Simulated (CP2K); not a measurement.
# CH5AlBF (SMILES B[CH](F)[AlH2]) at PM3

What is the vertical ionisation energy of CH5AlBF at PM3? 

The results are computed with CP2K 2026.2.

3 further runs of the same task are left out: 1 that didn't finish, 2 set aside as unsound or not needed.

### 1 The structure to begin with

The species is CH5AlBF (9 atoms), meant as a singlet with charge 0. As SMILES, `B[CH](F)[AlH2]`. The shape comes from a force field and isn't a relaxed structure.

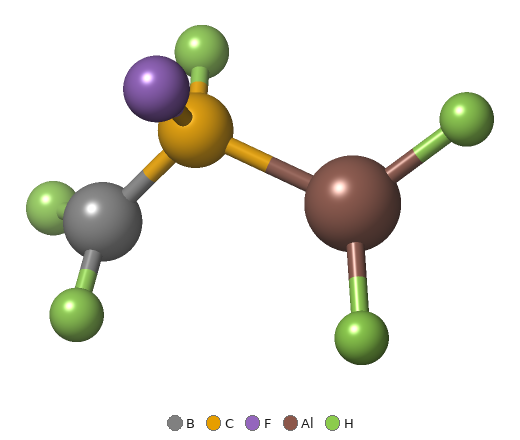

Viewed from a chosen angle; boron grey, carbon amber, fluorine purple, aluminium brown, hydrogen green.

### 2 Energy and forces at PM3

File molecule.inp:

```
&GLOBAL
    PROJECT molecule
    RUN_TYPE ENERGY_FORCE
    PRINT_LEVEL MEDIUM
&END
&FORCE_EVAL
    METHOD QS
    &DFT
        CHARGE 0
        MULTIPLICITY 1
        ! Quickstep
        &QS
            METHOD PM3
            EPS_DEFAULT 1.0E-10
            &SE
                &COULOMB
                    CUTOFF [angstrom] 50
                    RC_RANGE [angstrom] 0
                &END
                &EXCHANGE
                    CUTOFF [angstrom] 50
                    RC_RANGE [angstrom] 0
                &END
            &END
        &END
        &POISSON
            PERIODIC NONE
            POISSON_SOLVER ANALYTIC
        &END
        &SCF
            SCF_GUESS ATOMIC
            EPS_SCF 1.0E-07
            MAX_SCF 50
            &OT ON
                MINIMIZER DIIS
                PRECONDITIONER FULL_ALL
            &END
            &OUTER_SCF
                EPS_SCF 1.0E-07
                MAX_SCF 5
            &END
        &END
        &PRINT
            &MOMENTS
                PERIODIC F
                REFERENCE COM
                MAX_MOMENT 1
            &END
            &MO_CUBES
                NLUMO 5
                NHOMO -1
                WRITE_CUBE F
            &END
            &HIRSHFELD OFF
            &END
        &END
    &END
    ! structure
    &SUBSYS
        ! box in angstrom
        &CELL
            ABC [angstrom] 19 20.8 19.8
            PERIODIC NONE
        &END
        &COORD
            B      9.408000    12.028450     9.120250
            C      9.804300    10.558650     9.281450
            F     11.006100    10.516150     9.894150
            Al     8.539900     9.595050    10.380150
            H      9.154000    12.502150     8.012650
            H      9.249500    12.790050    10.052450
            H      9.909200    10.080350     8.290250
            H      8.617400     8.009950    10.437650
            H      7.993900    10.286850    11.787350
        &END
    &END
    &PRINT
        &FORCES ON
        &END
    &END
&END
```

On the command line:

```sh
$ OMP_NUM_THREADS=1 cp2k.psmp -i molecule.inp > molecule.out 2>&1
```

Log:

```text
CP2K| version string:                                       CP2K version 2026.2
 CP2K| Input file name                                              molecule.inp

 GLOBAL| Basis set file name                                           BASIS_SET
 GLOBAL| Potential file name                                           POTENTIAL
 GLOBAL| Coordinate file name                                      __STD_INPUT__
 GLOBAL| Method name                                                        CP2K
 GLOBAL| Project name                                                   molecule
 GLOBAL| Run type                                                   ENERGY_FORCE
 GLOBAL| FFT library                                                       FFTW3
 GLOBAL| Diagonalization library                                       ScaLAPACK
 GLOBAL| Global print level                                               MEDIUM
 GLOBAL| Total number of message passing processes                             1
 GLOBAL| Number of threads for this process                                    1
 GLOBAL| CPU model name                                 Intel(R) Xeon(R) 6975P-C

 CELL| Volume [angstrom^3]:                                          7824.960000
 CELL| Vector a [angstrom]:      19.000     0.000     0.000   |a| =    19.000000
 CELL| Vector b [angstrom]:       0.000    20.800     0.000   |b| =    20.800000
 CELL| Vector c [angstrom]:       0.000     0.000    19.800   |c| =    19.800000
 CELL| Angle (b,c), alpha [degree]:                                    90.000000
 CELL| Angle (a,c), beta  [degree]:                                    90.000000
 CELL| Angle (a,b), gamma [degree]:                                    90.000000
 CELL| Numerically orthorhombic:                                             YES
 CELL| Periodicity                                                          NONE

 GENERATE|  Preliminary Number of Bonds generated:                             0
 GENERATE|  Achieved consistency in connectivity generation.

                                   2008 - 2015

 SEMIEMPIRICAL|                             Coulomb Integral cutoff/taper values
 SEMIEMPIRICAL| Cutoff [a.u.]                                             94.486
 SEMIEMPIRICAL| Taper  [a.u.]                                             94.486
 SEMIEMPIRICAL| Range  [a.u.]                                              0.000

 SEMIEMPIRICAL|                            Exchange Integral cutoff/taper values
 SEMIEMPIRICAL| Cutoff [a.u.]                                             94.486
 SEMIEMPIRICAL| Taper  [a.u.]                                             94.486
 SEMIEMPIRICAL| Range  [a.u.]                                              0.000

 ATOMIC KIND INFORMATION

  1. Atomic kind: B                                     Number of atoms:       1

     Orbital Basis Set                                              Boron_STO-6G

       Number of orbital shell sets:                                           2
       Number of orbital shells:                                               2
       Number of primitive Cartesian functions:                               12
       Number of Cartesian basis functions:                                    4
       Number of spherical basis functions:                                    4
       Norm type:                                                              2

     AE Potential information for                                          Boron
       Gaussian exponent of the core charge distribution:               2.974420
       Electronic configuration (s p d ...):                       2   1   0   0

  2. Atomic kind: C                                     Number of atoms:       1

     Orbital Basis Set                                             Carbon_STO-6G

       Number of orbital shell sets:                                           2
       Number of orbital shells:                                               2
       Number of primitive Cartesian functions:                               12
       Number of Cartesian basis functions:                                    4
       Number of spherical basis functions:                                    4
       Norm type:                                                              2

     AE Potential information for                                         Carbon
       Gaussian exponent of the core charge distribution:               3.373250
       Electronic configuration (s p d ...):                       2   2   0   0

  3. Atomic kind: F                                     Number of atoms:       1

     Orbital Basis Set                                           Fluorine_STO-6G

       Number of orbital shell sets:                                           2
       Number of orbital shells:                                               2
       Number of primitive Cartesian functions:                               12
       Number of Cartesian basis functions:                                    4
       Number of spherical basis functions:                                    4
       Norm type:                                                              2

     AE Potential information for                                       Fluorine
       Gaussian exponent of the core charge distribution:               3.858025
       Electronic configuration (s p d ...):                       2   5   0   0

  4. Atomic kind: Al                                    Number of atoms:       1

     Orbital Basis Set                                          Aluminium_STO-6G

       Number of orbital shell sets:                                           2
       Number of orbital shells:                                               2
       Number of primitive Cartesian functions:                               12
       Number of Cartesian basis functions:                                    4
       Number of spherical basis functions:                                    4
       Norm type:                                                              2

     AE Potential information for                                      Aluminium
       Gaussian exponent of the core charge distribution:               1.436369
       Electronic configuration (s p d ...):                       2   1   0   0

  5. Atomic kind: H                                     Number of atoms:       5

     Orbital Basis Set                                           Hydrogen_STO-6G

       Number of orbital shell sets:                                           1
       Number of orbital shells:                                               1
       Number of primitive Cartesian functions:                                6
       Number of Cartesian basis functions:                                    1
       Number of spherical basis functions:                                    1
       Norm type:                                                              2

     AE Potential information for                                       Hydrogen
       Gaussian exponent of the core charge distribution:              12.500000
       Electronic configuration (s p d ...):                       1   0   0   0

 MOLECULE KIND INFORMATION

 All atoms are their own molecule, skipping detailed information

 TOTAL NUMBERS AND MAXIMUM NUMBERS

  Total number of            - Atomic kinds:                                   5
                             - Atoms:                                          9
                             - Shell sets:                                    13
                             - Shells:                                        13
                             - Primitive Cartesian functions:                 78
                             - Cartesian basis functions:                     21
                             - Spherical basis functions:                     21

  Maximum angular momentum of the orbital basis functions:                     1

 MODULE QUICKSTEP: ATOMIC COORDINATES IN ANGSTROM

   Atom Kind Element         X             Y             Z       Z(eff)     Mass
      1    1 B     5      9.408000     12.028450      9.120250   3.0000  10.8110
      2    2 C     6      9.804300     10.558650      9.281450   4.0000  12.0107
      3    3 F     9     11.006100     10.516150      9.894150   7.0000  18.9984
[... 5 lines of this table left out ...]
      9    5 H     1      7.993900     10.286850     11.787350   1.0000   1.0079

 SCF PARAMETERS         Density guess:                                    ATOMIC
                        --------------------------------------------------------
                        max_scf:                                              50
                        max_scf_history:                                       0
                        max_diis:                                              4
                        --------------------------------------------------------
                        eps_scf:                                        1.00E-07
                        eps_scf_history:                                0.00E+00
                        eps_diis:                                       0.00E+00
                        eps_eigval:                                     1.00E-05
                        --------------------------------------------------------
                        level_shift [a.u.]:                             0.000000
                        --------------------------------------------------------
                        Outer loop SCF in use
                        No variables optimised in outer loop
                        eps_scf                                         1.00E-07
                        max_scf                                                5
                        No outer loop optimization
                        step_size                                       5.00E-01

 PW_GRID| Information for grid number                                          1
 PW_GRID| Cutoff [a.u.]                                                      1.0
 PW_GRID| spherical cutoff:                                                   NO
 PW_GRID|   Bounds   1             -9       8                Points:          18
 PW_GRID|   Bounds   2             -9       8                Points:          18
 PW_GRID|   Bounds   3             -9       8                Points:          18
 PW_GRID| Volume element (a.u.^3)   9.054         Volume (a.u.^3)     52805.4482
 PW_GRID| Grid span                                                    FULLSPACE

 POISSON| Solver                                                        ANALYTIC
 POISSON| Periodicity                                                       NONE

 Extrapolation method: initial_guess

 Number of electrons:                                                         22
 Number of occupied orbitals:                                                 11
 Number of molecular orbitals:                                                11

 Number of orbital functions:                                                 21
 Number of independent orbital functions:                                     21

 SCF WAVEFUNCTION OPTIMIZATION

  ----------------------------------- OT ---------------------------------------
  Minimizer      : DIIS                : direct inversion
                                         in the iterative subspace
                                         using   7 DIIS vectors
                                         safer DIIS on
  Preconditioner : FULL_ALL            : diagonalization, state selective
  Precond_solver : DEFAULT
  stepsize       :    0.15000000                  energy_gap     :    0.08000000
  eps_taylor     :   0.10000E-15                  max_taylor     :             4
  ----------------------------------- OT ---------------------------------------

  Step     Update method      Time    Convergence         Total energy    Change
  ------------------------------------------------------------------------------
     1 OT DIIS     0.15E+00    0.0     0.31073740       -24.3348349373 -2.43E+01
     2 OT DIIS     0.15E+00    0.0     0.21950602       -26.3257619518 -1.99E+00
     3 OT DIIS     0.15E+00    0.0     0.14607639       -26.8653506145 -5.40E-01
[... 46 lines of this table left out ...]
    50 OT DIIS     0.15E+00    0.0     0.00000017       -27.2028693481 -9.38E-13

  Leaving inner SCF loop after reaching    50 steps.

  Core-core repulsion energy [eV]:                           1094.81573960575747
  Core Hamiltonian energy [eV]:                             -1193.97694050375776
  Two-electron integral energy [eV]:                        -1282.13303786484448
  Electronic energy [eV]:                                   -1835.04345943618000

  Total energy [eV]:                                         -740.22771983042264

  Atomic reference energy [eV]:                               741.94622880282236
  Heat of formation [kcal/mol]:                                39.62976149742859

  outer SCF iter =    1 RMS gradient =   0.17E-06 energy =        -27.2028693481

  ----------------------------------- OT ---------------------------------------
  Minimizer      : DIIS                : direct inversion
                                         in the iterative subspace
                                         using   7 DIIS vectors
                                         safer DIIS on
  Preconditioner : FULL_ALL            : diagonalization, state selective
  Precond_solver : DEFAULT
  stepsize       :    0.15000000                  energy_gap     :    0.08000000
  eps_taylor     :   0.10000E-15                  max_taylor     :             4
  ----------------------------------- OT ---------------------------------------

  Step     Update method      Time    Convergence         Total energy    Change
  ------------------------------------------------------------------------------
     1 OT DIIS     0.15E+00    0.0     0.00000013       -27.2028693481 -6.29E-13
     2 OT DIIS     0.15E+00    0.0     0.00000009       -27.2028693481 -4.83E-13

  *** SCF run converged in     2 steps ***

  Core-core repulsion energy [eV]:                           1094.81573960575747
  Core Hamiltonian energy [eV]:                             -1193.97694462324830
  Two-electron integral energy [eV]:                        -1282.13302962592411
  Electronic energy [eV]:                                   -1835.04345943621024

  Total energy [eV]:                                         -740.22771983045288

  Atomic reference energy [eV]:                               741.94622880282236
  Heat of formation [kcal/mol]:                                39.62976149673080

  outer SCF iter =    2 RMS gradient =   0.86E-07 energy =        -27.2028693481
  outer SCF loop converged in   2 iterations or   52 steps

 POPULATION ANALYSIS

  # Atom   Element   Kind        Atomic population                    Net charge
       1      B         1                 2.578383                      0.421617
       2      C         2                 4.385116                     -0.385116
       3      F         3                 7.116479                     -0.116479
[... 5 lines of this table left out ...]
       9      H         5                 1.142253                     -0.142253
 # Total charge                          22.000000                      0.000000

 SE_DIPOLE| Dipole type                                             non-periodic
 SE_DIPOLE| Moment [a.u.]           0.78719734       0.08027685       0.37212970
 SE_DIPOLE| Moment [Debye]          2.00085587       0.20404338       0.94585926
 SE_DIPOLE| Derivative [a.u.]       0.00000000       0.00000000       0.00000000

 *** WARNING in qs_scf_post_se.F:140 :: Printing of MO cube files not ***
 *** implemented for Semi-Empirical method.                           ***

 ENERGY| Total FORCE_EVAL ( QS ) energy [hartree]            -27.202869348084057

 FORCES| Atomic forces [hartree/bohr]
 FORCES|   Atom     x               y               z               |f|
 FORCES|      1 -2.04679713E-02  2.15470530E-02 -6.34378329E-03   3.03884342E-02
 FORCES|      2 -1.70548696E-02 -1.02596902E-02 -1.33664260E-02   2.39748027E-02
 FORCES|      3 -1.69786932E-02 -2.13677302E-02  1.89581129E-02   3.32304974E-02
[... 6 lines of this table left out ...]
 FORCES| Sum    -1.38777878E-17  1.04083409E-16 -1.11022302E-16
 FORCES| Total atomic force                                       1.52813287E-16

 MEMORY| Estimated peak process memory [MiB]                                 188

 -------------------------------------------------------------------------------
 ----                             MULTIGRID INFO                            ----
 -------------------------------------------------------------------------------
 total grid count     :          2970              cutoff [a.u.]            1.00

 -------------------------------------------------------------------------------
 -                                                                             -
 -                                T I M I N G                                  -
 -                                                                             -
 -------------------------------------------------------------------------------
 SUBROUTINE                       CALLS  ASD         SELF TIME        TOTAL TIME
                                MAXIMUM       AVERAGE  MAXIMUM  AVERAGE  MAXIMUM
 CP2K                                 1  1.0    0.003    0.003    0.281    0.281
 qs_forces                            1  2.0    0.000    0.000    0.274    0.274
 qs_energies                          1  3.0    0.000    0.000    0.273    0.273
 scf_env_do_scf                       1  4.0    0.000    0.000    0.271    0.271
 scf_env_do_scf_inner_loop           52  5.0    0.002    0.002    0.264    0.264
 qs_scf_new_mos                      52  6.0    0.000    0.000    0.241    0.241
 qs_scf_loop_do_ot                   52  7.0    0.000    0.000    0.241    0.241
 ot_scf_mini                         52  8.0    0.000    0.000    0.230    0.230
 dbcsr_multiply_generic            1144 11.3    0.012    0.012    0.206    0.206
 ot_mini                             52  9.0    0.000    0.000    0.152    0.152
 qs_ot_get_derivative                52 10.0    0.000    0.000    0.120    0.120
 make_m2s                          2288 12.3    0.007    0.007    0.104    0.104
 qs_ot_get_derivative_diag           49 11.0    0.000    0.000    0.089    0.089
 make_images                       2288 13.3    0.015    0.015    0.064    0.064
 qs_ot_get_p                         54  8.9    0.000    0.000    0.059    0.059
 -------------------------------------------------------------------------------

 -------------------------------------------------------------------------------
```

It took 1.1 s on 1 thread of Intel Xeon 6975P-C (Granite Rapids), shared host; peak memory 0.19 GiB.

(Part 1 of 2 ends here.)
